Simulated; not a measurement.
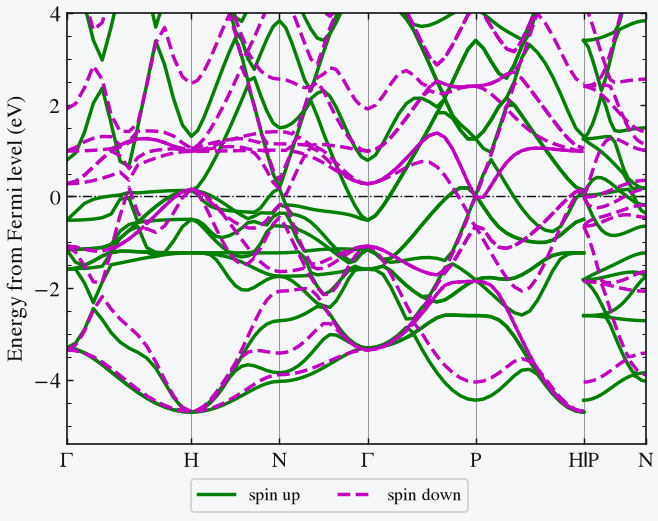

Band structure. Energies are counted from the Fermi level.

Calculation on Bi3Mo, space group Im-3m, 4 atoms in the cell.

Level of theory: DFT PBE, scalar-relativistic, plane waves, PAW, spin-polarised, 10×10×10 k mesh, 420 eV cutoff, Gaussian smearing of 0.1 eV.

**Metal, semiconductor or insulator?**

A metal: bands cross the Fermi level along this path.

**On which lines of the path do bands cross the Fermi level?**

Bands cross the Fermi level on every line of the path.

The structure is an invented one, so it need not be a known or stable phase. Spin-orbit coupling is left out, which matters for Bi.

The run behind this (4 atoms in its input, 2 SCF iterations) needed 71 s of wall time on one thread of Arm Neoverse V2, with a peak memory of 0.59 GiB. The host was shared, and the program was a development build.
